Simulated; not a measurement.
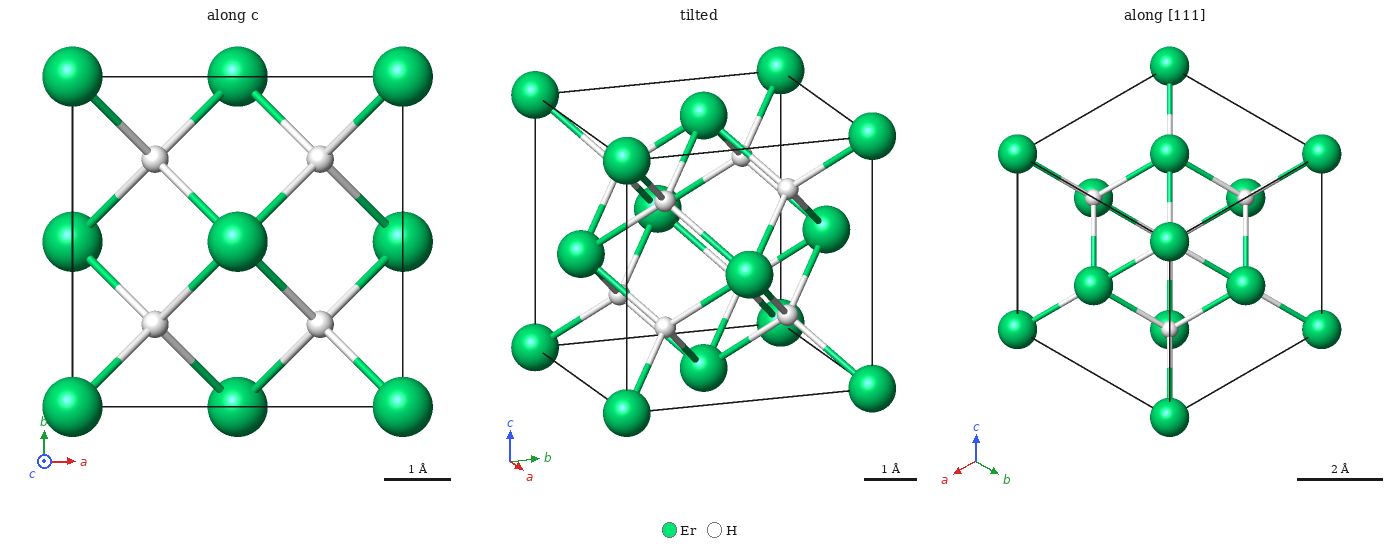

Ball-and-stick drawing of the structure, looking along the c axis, slightly off an axis and along [111]. The parallelepiped is the conventional unit cell.

The composition is ErH₂.

To which structure type does it belong?

Answer. Fluorite (CaF₂ type).

To which atoms is each H bonded?

Answer. Each H has four Er in a tetrahedral arrangement at about 2.2 Å.

Describe the connectivity.

Answer. The bonds build a three-dimensional framework.

Its origin is a structure type known for this compound. The cell was then strained or its atoms displaced on purpose. It went into a calculation with the program.

Run time: the PBEsol single point behind this (3 atoms in its input) took 20 s of wall time on 4 threads (processor not recorded). The program was a development build.
